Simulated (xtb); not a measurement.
**Frequency calculation, with input and output: C₂H₇ClMoO₄ (part 1 of 2)**

The run: frequency calculation of C₂H₇ClMoO₄, SMILES C[O][Mo](=[O])([OH])([Cl])[O]C. Method and program: GFN2-xTB (xtb 6.7.1).

The geometry was optimised with GFN2-xTB.

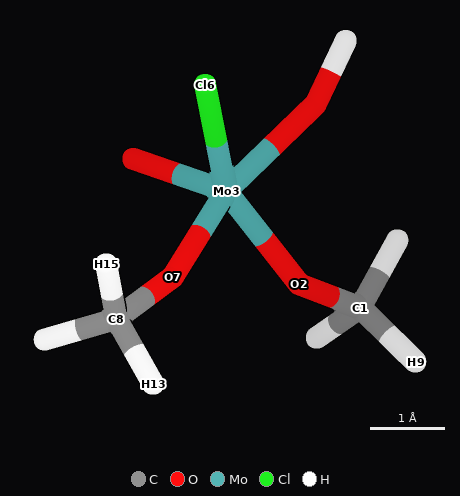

Figure 1. The structure (stick view, seen at a tilt; atoms are numbered from 1 in the order of the input). Sticks mark near contacts. Bond lengths as drawn: Cl–Mo 2.31 Å, C–H 1.10 Å, C–O 1.38 to 1.39 Å, H–O 0.96 Å and Mo–O 1.66 to 1.78 Å.

**The input (coord)**
```
$coord
      4.938175617088     -0.177426385841     -0.096565004968  c
      2.330089003447     -0.278791295166      0.164122713924  o
     -0.587081215137      1.151561305824     -0.707626844627  mo
     -1.103562262259      0.965139823630     -3.789184338793  o
      0.971999529463      4.138726980065     -0.563459638580  o
     -4.097228594369      3.408328935636      0.604598976313  cl
     -2.224774566522     -1.450572670524      0.441874659721  o
     -4.176124660072     -3.039643368722      1.154962812849  c
      5.861798157760     -0.890533436230      1.617889021598  h
      5.506246187412      1.800228695363     -0.422334891593  h
      5.522006503291     -1.328269595738     -1.718913780221  h
      1.134837229622      5.945626408649     -0.650764985537  h
     -3.614025624302     -4.201390298358      2.778313142947  h
     -4.686501891811     -4.267001589405     -0.438208591039  h
     -5.817257313003     -1.871622548352      1.680514545368  h
$end
```

**File xtb.inp**
```
$chrg 0
$spin 0
$hess
   step=0.01
$end
```

Run on 1 thread of Intel Xeon @ 2.70GHz, 189 GiB of memory available, shared host.

Command:
```bash
xtb coord --hess -I xtb.inp --gfn 2 > xtb.out 2> xtb.err
```

**The program's output**
```
* xtb version 6.7.1
   ID    Z sym.   atoms
    1    6 c      1, 8
    2    8 o      2, 4, 5, 7
    3   42 mo     3
    4   17 cl     6
    5    1 h      9-15

           -------------------------------------------------
          |                Calculation Setup                |
           -------------------------------------------------

          program call               : xtb coord --hess -I xtb.inp --gfn 2
          coordinate file            : coord
          omp threads                :                     1

           -------------------------------------------------
          |                 G F N 2 - x T B                 |
           -------------------------------------------------

      * Hamiltonian:
        H0-scaling (s, p, d)           1.850000    2.230000    2.230000
        zeta-weighting                 0.500000
      * Dispersion:
        s8                             2.700000
        a1                             0.520000
        a2                             5.000000
        s9                             5.000000
      * Repulsion:
        kExp                           1.500000    1.000000
        rExp                           1.000000
      * Coulomb:
        alpha                          2.000000
        third order                    shell-resolved
        anisotropic                    true
        a3                             3.000000
        a5                             4.000000
        cn-shift                       1.200000
        cn-exp                         4.000000
        max-rad                        5.000000

          ...................................................
          :                      SETUP                      :
          :.................................................:
          :  # basis functions                  51          :
          :  # atomic orbitals                  49          :
          :  # shells                           25          :
          :  # electrons                        52          :
          :  max. iterations                   250          :
          :  Hamiltonian                  GFN2-xTB          :
          :  restarted?                      false          :
          :  GBSA solvation                  false          :
          :  PC potential                    false          :
          :  electronic temp.          300.0000000     K    :
          :  accuracy                    1.0000000          :
          :  -> integral cutoff          0.2500000E+02      :
          :  -> integral neglect         0.1000000E-07      :
          :  -> SCF convergence          0.1000000E-05 Eh   :
          :  -> wf. convergence          0.1000000E-03 e    :
          :  Broyden damping             0.4000000          :
          :  net charge                          0          :
          :  unpaired electrons                  0          :
          ...................................................

 iter      E             dE          RMSdq      gap      omega  full diag
   1    -30.8302470 -0.308302E+02  0.648E+00    3.70       0.0  T
   2    -30.8649469 -0.346998E-01  0.568E+00    5.39       1.0  T
   3    -31.0525085 -0.187562E+00  0.311E+00    4.39       1.0  T
   4    -31.0452390  0.726956E-02  0.262E+00    4.14       1.0  T
   5    -31.0548896 -0.965059E-02  0.103E+00    4.28       1.0  T
   6    -31.0561170 -0.122744E-02  0.333E-01    4.31       1.0  T
   7    -31.0562345 -0.117543E-03  0.215E-01    4.32       1.0  T
   8    -31.0563089 -0.744117E-04  0.167E-01    4.34       1.0  T
   9    -31.0564073 -0.983512E-04  0.116E-01    4.33       1.0  T
  10    -31.0564377 -0.304208E-04  0.690E-02    4.32       1.0  T
  11    -31.0564561 -0.184304E-04  0.295E-02    4.31       1.0  T
  12    -31.0564583 -0.216322E-05  0.190E-02    4.31       1.4  T
  13    -31.0564582  0.842847E-07  0.192E-02    4.31       1.3  T
  14    -31.0564591 -0.860993E-06  0.304E-03    4.31       8.5  T
  15    -31.0564591 -0.268095E-08  0.206E-03    4.31      12.5  T
  16    -31.0564591 -0.132112E-07  0.131E-03    4.31      19.7  T
  17    -31.0564591 -0.473293E-08  0.744E-04    4.31      34.7  T
  18    -31.0564591 -0.136174E-08  0.255E-04    4.31     101.4  T

   *** convergence criteria satisfied after 18 iterations ***

         #    Occupation            Energy/Eh            Energy/eV
      -------------------------------------------------------------
         1        2.0000           -1.0480125             -28.5179
       ...           ...                  ...                  ...
        20        2.0000           -0.4519461             -12.2981
        21        2.0000           -0.4425767             -12.0431
        22        2.0000           -0.4372102             -11.8971
        23        2.0000           -0.4336813             -11.8011
        24        2.0000           -0.4235191             -11.5245
        25        2.0000           -0.4195544             -11.4167
        26        2.0000           -0.4187638             -11.3951 (HOMO)
        27                         -0.2603388              -7.0842 (LUMO)
        28                         -0.2377459              -6.4694
        29                         -0.2007187              -5.4618
        30                         -0.1782472              -4.8504
        31                         -0.0193995              -0.5279
       ...                                ...                  ...
        49                          0.8233503              22.4045
      -------------------------------------------------------------
                  HL-Gap            0.1584250 Eh            4.3110 eV
             Fermi-level           -0.3395513 Eh           -9.2397 eV

 SCC (total)                   0 d,  0 h,  0 min,  0.030 sec
 SCC setup                      ...        0 min,  0.000 sec (  0.521%)
 Dispersion                     ...        0 min,  0.000 sec (  0.411%)
 classical contributions        ...        0 min,  0.000 sec (  0.129%)
 integral evaluation            ...        0 min,  0.004 sec ( 13.985%)
 iterations                     ...        0 min,  0.017 sec ( 55.239%)
 molecular gradient             ...        0 min,  0.009 sec ( 29.015%)
 printout                       ...        0 min,  0.000 sec (  0.647%)

         :::::::::::::::::::::::::::::::::::::::::::::::::::::
         ::                     SUMMARY                     ::
         :::::::::::::::::::::::::::::::::::::::::::::::::::::
         :: total energy             -30.876057320561 Eh    ::
         :: gradient norm              0.000070163552 Eh/a0 ::
         :: HOMO-LUMO gap              4.310963296217 eV    ::
         ::.................................................::
         :: SCC energy               -31.056415938028 Eh    ::
         :: -> isotropic ES            0.168995941634 Eh    ::
         :: -> anisotropic ES         -0.005022527649 Eh    ::
         :: -> anisotropic XC         -0.003281853335 Eh    ::
         :: -> dispersion             -0.012452899853 Eh    ::
         :: repulsion energy           0.180358617467 Eh    ::
         :: add. restraining           0.000000000000 Eh    ::
         :: total charge              -0.000000000000 e     ::
         :::::::::::::::::::::::::::::::::::::::::::::::::::::

           -------------------------------------------------
          |                Numerical Hessian                |
           -------------------------------------------------
step length          :   0.01000
SCC accuracy         :   0.30000
Hessian scale factor :   1.00000
frozen atoms in %    :   0.00000    0
RMS gradient         :   0.00007
estimated CPU  time      0.03 min

writing file <hessian>.

 projected vibrational frequencies (cm⁻¹)
eigval :       -0.00    -0.00    -0.00     0.00     0.00     0.00
eigval :       52.63    67.13    80.86    85.73    97.78   102.97
eigval :      114.10   201.24   216.14   248.32   264.57   299.79
eigval :      327.57   354.52   379.02   433.32   468.77   501.82
eigval :      593.38   876.67  1111.12  1120.07  1129.02  1133.51
eigval :     1134.71  1170.06  1387.21  1388.60  1441.01  1446.99
eigval :     1447.75  1454.68  2835.87  2860.09  2897.36  2899.53
eigval :     2906.24  2907.43  3582.02
           -------------------------------------------------
          |                Property Printout                |
           -------------------------------------------------

    * Orbital Energies and Occupations

         #    Occupation            Energy/Eh            Energy/eV
      -------------------------------------------------------------
         1        2.0000           -1.0480133             -28.5179
       ...           ...                  ...                  ...
        14        2.0000           -0.5458069             -14.8522
        15        2.0000           -0.5061679             -13.7735
        16        2.0000           -0.5002234             -13.6118
        17        2.0000           -0.4763627             -12.9625
        18        2.0000           -0.4745970             -12.9144
        19        2.0000           -0.4705170             -12.8034
        20        2.0000           -0.4519473             -12.2981
        21        2.0000           -0.4425774             -12.0431
        22        2.0000           -0.4372108             -11.8971
        23        2.0000           -0.4336824             -11.8011
        24        2.0000           -0.4235196             -11.5246
        25        2.0000           -0.4195552             -11.4167
        26        2.0000           -0.4187645             -11.3952 (HOMO)
        27                         -0.2603382              -7.0842 (LUMO)
        28                         -0.2377461              -6.4694
        29                         -0.2007185              -5.4618
        30                         -0.1782472              -4.8504
        31                         -0.0193998              -0.5279
        32                          0.0072448               0.1971
        33                          0.0427484               1.1632
        34                          0.0472047               1.2845
        35                          0.0489380               1.3317
        36                          0.0625781               1.7028
        37                          0.0700363               1.9058
       ...                                ...                  ...
        49                          0.8233507              22.4045
      -------------------------------------------------------------
                  HL-Gap            0.1584263 Eh            4.3110 eV
             Fermi-level           -0.3395513 Eh           -9.2397 eV

     #   Z          covCN         q      C6AA      α(0)
     1   6 c        3.685     0.055    19.849     6.378
     2   8 o        1.655    -0.395    20.747     6.149
     3  42 mo       4.152     1.199   323.845    37.013
     4   8 o        0.804    -0.489    23.567     6.507
     5   8 o        1.610    -0.538    23.753     6.578
     6  17 cl       0.836    -0.309   108.979    15.970
     7   8 o        1.657    -0.381    20.477     6.109
     8   6 c        3.662     0.056    19.896     6.399
     9   1 h        0.924     0.066     2.131     2.283
    10   1 h        0.923     0.074     2.040     2.234
    11   1 h        0.924     0.074     2.040     2.233
    12   1 h        0.806     0.351     0.586     1.202
    13   1 h        0.924     0.069     2.094     2.263
    14   1 h        0.923     0.079     1.988     2.205
    15   1 h        0.923     0.087     1.905     2.158

 Mol. C6AA /au·bohr⁶  :       4216.994313
 Mol. C8AA /au·bohr⁸  :     177722.521441
 Mol. α(0) /au        :        105.681818

Wiberg/Mayer (AO) data.
largest (>0.10) Wiberg bond orders for each atom
```
